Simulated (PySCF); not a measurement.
Run report: Al₂H₃ClO₄, geometry relaxation

The run: geometry relaxation of Al₂H₃ClO₄, SMILES [OH][Al]([OH])[O][Al]([OH])[Cl]. Method and program: PBE0-D3(BJ)/def2-SVP geometry optimisation, gas phase (PySCF 2.14.0).

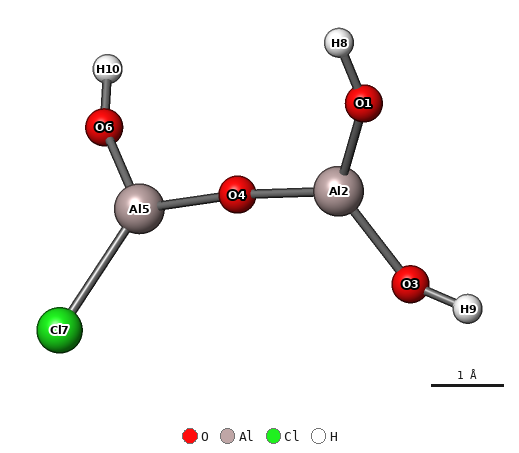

Fig. 1: The input geometry (ball-and-stick view, seen at a tilt; atoms are numbered from 1 in the order of the input). Sticks mark near contacts.

Input file:
```
{"job": {"xc": "PBE0", "basis": "def2-SVP", "d3": "d3bj", "grid": 2, "kind": "geom", "shake": 0.01}, "charge": 0, "multiplicity": 1}
O     -0.289738     2.489913    -0.836663
Al     0.396832     1.016860    -0.903231
O      1.463246     0.602350    -2.085534
O      0.095907    -0.168715     0.229461
Al    -0.097957    -1.463169     1.286156
O     -1.569623    -2.096592     1.652729
Cl     1.561623    -2.224037     2.181337
H     -0.916036     3.002322    -0.317430
H      1.906167     0.999683    -2.808870
H     -2.508870    -2.184195     1.603519
```

The first line tells a small driver script what to run in PySCF; the rest is the geometry in Å.

Machine: 1 CPU thread, shared host.

Run as:
```bash
OMP_NUM_THREADS=1 python <driver script> task.json out
```

The program's output:
```
step   0  E = -1246.88332929  max force = 0.042317
step   1  E = -1246.89245786  max force = 0.004346
step   2  E = -1246.89277326  max force = 0.003219
step   3  E = -1246.89318374  max force = 0.003002
step   4  E = -1246.89341586  max force = 0.003009
step   5  E = -1246.89353891  max force = 0.001770
step   6  E = -1246.89361806  max force = 0.001314
step   7  E = -1246.89367241  max force = 0.001952
step   8  E = -1246.89372282  max force = 0.002170
step   9  E = -1246.89376826  max force = 0.001157
step  10  E = -1246.89379275  max force = 0.000464
step  11  E = -1246.89380652  max force = 0.000381
optimisation converged
```

Trajectory as extended XYZ (Å, eV, eV/Å), 10 of the 12 frames kept, from step=0 to step=11:
```
10
Properties=species:S:1:pos:R:3:forces:R:3 step=0 energy=-33929.42360
O    -0.2897    2.4899   -0.8367   -1.1373   2.1760   0.2182
Al    0.3968    1.0169   -0.9032    0.2756  -1.0611   0.4348
O     1.4632    0.6024   -2.0855    0.3938  -0.7339  -0.2404
O     0.0959   -0.1687    0.2295   -0.2739  -0.5393   0.5781
Al   -0.0980   -1.4632    1.2862   -0.3430   0.9128  -0.8068
O    -1.5696   -2.0966    1.6527   -0.3110  -0.4489   0.3249
Cl    1.5616   -2.2240    2.1813    0.8878  -0.4953   0.5510
H    -0.9160    3.0023   -0.3174    0.3571  -0.3645  -0.2443
H     1.9062    0.9997   -2.8089    0.3717   0.5023  -0.7322
H    -2.5089   -2.1842    1.6035   -0.2209   0.0519  -0.0833
10
Properties=species:S:1:pos:R:3:forces:R:3 step=1 energy=-33929.67200
O    -0.1767    2.5323   -0.7648    0.2235  -0.0968  -0.2145
Al    0.4761    0.9685   -0.7961   -0.0076  -0.0548   0.0300
O     1.5428    0.5463   -2.0407   -0.0271  -0.0621   0.0593
O     0.0662   -0.2038    0.3573   -0.0154   0.1179  -0.1188
Al   -0.0891   -1.5151    1.3939    0.1818  -0.0839   0.1138
O    -1.5313   -2.2637    1.8093    0.0418  -0.1418   0.1024
Cl    1.6000   -2.3209    2.3450   -0.1040   0.0930  -0.0907
H    -0.7805    2.8963   -0.1252   -0.1706   0.0716   0.2032
H     1.8555    1.1220   -2.7382   -0.0398   0.0507   0.0195
H    -2.4509   -2.1835    1.5758   -0.0825   0.1061  -0.1042
10
Properties=species:S:1:pos:R:3:forces:R:3 step=2 energy=-33929.68058
O    -0.1721    2.5273   -0.7589    0.0201   0.0508  -0.0177
Al    0.4709    0.9606   -0.7906   -0.0148  -0.0201   0.0377
O     1.5277    0.5351   -2.0394    0.0220  -0.0706  -0.0093
O     0.0659   -0.2073    0.3639   -0.0087   0.0584  -0.0426
Al   -0.0766   -1.5190    1.4033    0.0828  -0.0133   0.0280
O    -1.5297   -2.2624    1.7942   -0.0333  -0.1655   0.1101
Cl    1.6110   -2.3095    2.3582   -0.0598   0.0549  -0.0485
H    -0.7736    2.8912   -0.1096    0.0065  -0.0302   0.0125
H     1.8292    1.1195   -2.7347   -0.0258   0.0433   0.0047
H    -2.4404   -2.1573    1.5301    0.0110   0.0923  -0.0749
10
Properties=species:S:1:pos:R:3:forces:R:3 step=4 energy=-33929.69806
O    -0.1167    2.5435   -0.7255   -0.1189   0.1064   0.1528
Al    0.4505    0.9470   -0.7709    0.0191   0.0361  -0.0220
O     1.4557    0.4870   -2.0507    0.0356  -0.0108  -0.0806
O     0.0293   -0.2064    0.3843   -0.0810  -0.0871   0.1179
Al   -0.0733   -1.5264    1.4241   -0.0764   0.1482  -0.1547
O    -1.5196   -2.3307    1.7535   -0.0556  -0.0701   0.0273
Cl    1.6284   -2.2047    2.4065    0.1125  -0.0642   0.0990
H    -0.6884    2.9026   -0.0418    0.1064  -0.0559  -0.1284
H     1.7223    1.1056   -2.7323    0.0131  -0.0087  -0.0185
H    -2.3762   -2.1392    1.3692    0.0452   0.0060   0.0074
10
Properties=species:S:1:pos:R:3:forces:R:3 step=5 energy=-33929.70141
O    -0.0901    2.5572   -0.7087   -0.0353   0.0106   0.0729
Al    0.4418    0.9474   -0.7679    0.0329   0.0109  -0.0414
O     1.4196    0.4700   -2.0667   -0.0138   0.0307  -0.0227
O     0.0085   -0.2019    0.3905   -0.0671  -0.0454   0.0619
Al   -0.0773   -1.5239    1.4289   -0.0408   0.0910  -0.0866
O    -1.5105   -2.3672    1.7387   -0.0006   0.0015  -0.0178
Cl    1.6270   -2.1539    2.4447    0.0680  -0.0439   0.0736
H    -0.6425    2.9185   -0.0132    0.0365  -0.0053  -0.0509
H     1.6820    1.0933   -2.7465    0.0144  -0.0251  -0.0110
H    -2.3463   -2.1612    1.3165    0.0058  -0.0251   0.0218
10
Properties=species:S:1:pos:R:3:forces:R:3 step=6 energy=-33929.70357
O    -0.0651    2.5709   -0.6963    0.0442  -0.0676  -0.0225
Al    0.4345    0.9506   -0.7706    0.0288  -0.0154  -0.0353
O     1.3858    0.4561   -2.0855   -0.0471   0.0482   0.0333
O    -0.0109   -0.1940    0.3925   -0.0360   0.0135  -0.0165
Al   -0.0831   -1.5143    1.4322    0.0181  -0.0007   0.0214
O    -1.4979   -2.3968    1.7296    0.0429   0.0504  -0.0450
Cl    1.6186   -2.1039    2.4885   -0.0111  -0.0021   0.0118
H    -0.5973    2.9407    0.0076   -0.0273   0.0347   0.0320
H     1.6538    1.0738   -2.7685    0.0085  -0.0266   0.0001
H    -2.3264   -2.2049    1.2868   -0.0211  -0.0344   0.0206
10
Properties=species:S:1:pos:R:3:forces:R:3 step=7 energy=-33929.70505
O    -0.0389    2.5833   -0.6892    0.0718  -0.0853  -0.0692
Al    0.4272    0.9539   -0.7760    0.0140  -0.0264  -0.0123
O     1.3524    0.4415   -2.1026   -0.0489   0.0376   0.0538
O    -0.0303   -0.1834    0.3922   -0.0092   0.0488  -0.0653
Al   -0.0899   -1.4992    1.4366    0.0568  -0.0709   0.1004
O    -1.4828   -2.4200    1.7230    0.0523   0.0677  -0.0533
Cl    1.6051   -2.0504    2.5329   -0.0625   0.0296  -0.0407
H    -0.5504    2.9672    0.0213   -0.0491   0.0442   0.0660
H     1.6320    1.0468   -2.7917    0.0024  -0.0168   0.0067
H    -2.3123   -2.2614    1.2696   -0.0276  -0.0285   0.0138
10
Properties=species:S:1:pos:R:3:forces:R:3 step=9 energy=-33929.70765
O     0.0145    2.6013   -0.6854    0.0166   0.0032  -0.0176
Al    0.4123    0.9566   -0.7811   -0.0087  -0.0044   0.0234
O     1.2934    0.4063   -2.1182    0.0017  -0.0156  -0.0002
O    -0.0684   -0.1628    0.3934    0.0033   0.0228  -0.0260
Al   -0.1031   -1.4702    1.4497    0.0220  -0.0595   0.0594
O    -1.4588   -2.4486    1.7054    0.0076   0.0244  -0.0264
Cl    1.5784   -1.9490    2.5966   -0.0271   0.0249  -0.0317
H    -0.4629    3.0161    0.0331   -0.0086   0.0023   0.0111
H     1.5982    0.9853   -2.8181   -0.0007   0.0062   0.0027
H    -2.2916   -2.3566    1.2408   -0.0061  -0.0042   0.0051
10
Properties=species:S:1:pos:R:3:forces:R:3 step=10 energy=-33929.70832
O     0.0350    2.6071   -0.6834   -0.0019   0.0239   0.0084
Al    0.4079    0.9568   -0.7788   -0.0064   0.0048   0.0154
O     1.2761    0.3927   -2.1179    0.0124  -0.0210  -0.0158
O    -0.0825   -0.1570    0.3958   -0.0027   0.0026   0.0053
Al   -0.1086   -1.4644    1.4534   -0.0091  -0.0206   0.0071
O    -1.4546   -2.4583    1.6951   -0.0038   0.0058  -0.0145
Cl    1.5710   -1.9170    2.6089    0.0060   0.0065  -0.0025
H    -0.4343    3.0299    0.0365    0.0048  -0.0093  -0.0095
H     1.5880    0.9665   -2.8190   -0.0002   0.0078   0.0008
H    -2.2860   -2.3781    1.2257    0.0009  -0.0005   0.0053
10
Properties=species:S:1:pos:R:3:forces:R:3 step=11 energy=-33929.70870
O     0.0513    2.6122   -0.6801   -0.0041   0.0196   0.0136
Al    0.4059    0.9577   -0.7757   -0.0014   0.0051   0.0039
O     1.2661    0.3839   -2.1164    0.0104  -0.0149  -0.0135
O    -0.0933   -0.1528    0.3979   -0.0066  -0.0033   0.0163
Al   -0.1142   -1.4622    1.4540   -0.0192   0.0021  -0.0175
O    -1.4537   -2.4668    1.6854   -0.0039  -0.0017  -0.0075
Cl    1.5652   -1.8973    2.6146    0.0172  -0.0046   0.0111
H    -0.4141    3.0392    0.0399    0.0060  -0.0090  -0.0111
H     1.5828    0.9556   -2.8170   -0.0001   0.0062   0.0007
H    -2.2840   -2.3912    1.2136    0.0016   0.0003   0.0041
```

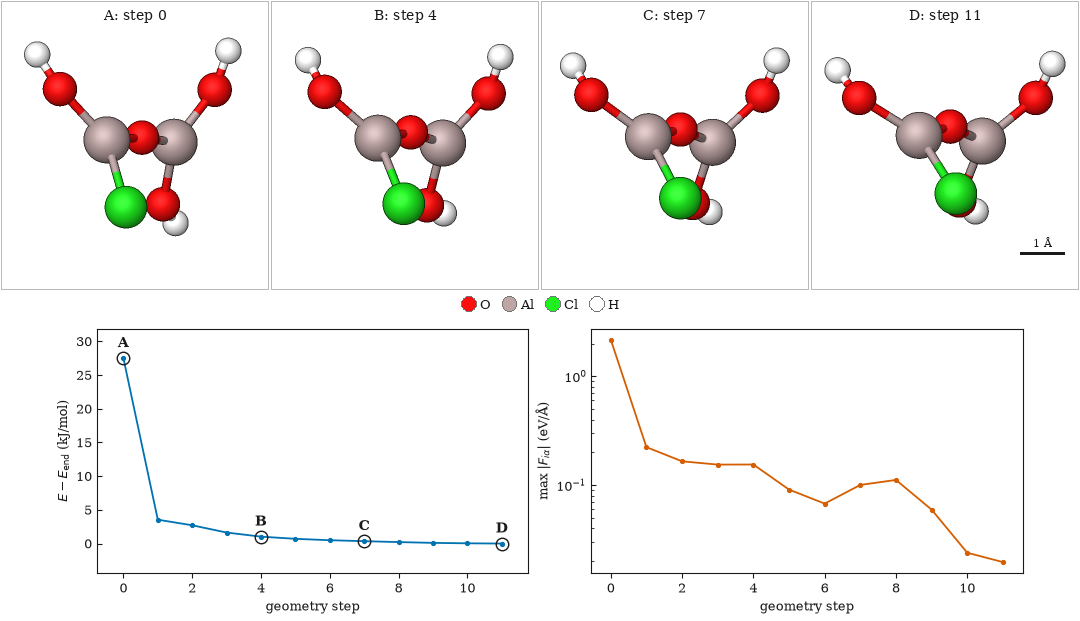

Fig. 2: Frames of the relaxation (ball-and-stick view, seen at a tilt) above the curves, on which the letters mark them (steps are counted from 0).

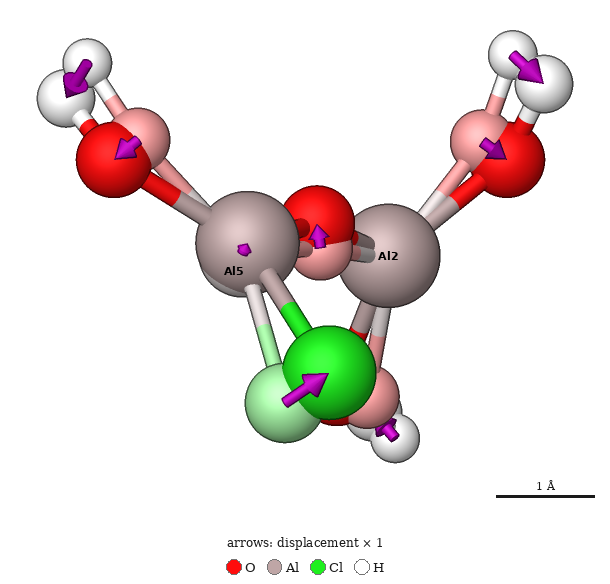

Fig. 3: Start (faint) and end (solid) with the displacements as pink arrows, at true length (ball-and-stick view, seen at a tilt). The two geometries are laid on each other by the best rigid fit. After 11 geometry steps the energy has fallen by 27.5 kJ/mol. The largest force component goes from 2.2 to 0.02 eV/Å. The largest move after the best rigid fit is that of Cl7, 0.57 Å. By element the largest moves are Cl 0.57 Å, H 0.54 Å, O 0.33 Å, Al 0.12 Å. Among the contacts that change: O1–Al2 1.627 → 1.695 Å, Al5–Cl7 2.033 → 2.087 Å, Al2–O3 1.645 → 1.693 Å, Al5–O6 1.644 → 1.690 Å. Among the angles that change: Al5–O6–H10 156.1° → 124.9°, Al2–O3–H9 139.0° → 123.0°, Al2–O1–H8 141.2° → 125.4°. (Atoms are counted from 1 in the order of the input.)

Results in brief:

- outcome: converged
- total energy: −1246.893807 hartree
- dipole moment: 3.18 D
- point group: C1
- wall time: 2.2 min
- peak memory: 0.6 GiB

Hardware: one thread of Arm Neoverse V1. The machine was shared with other jobs.
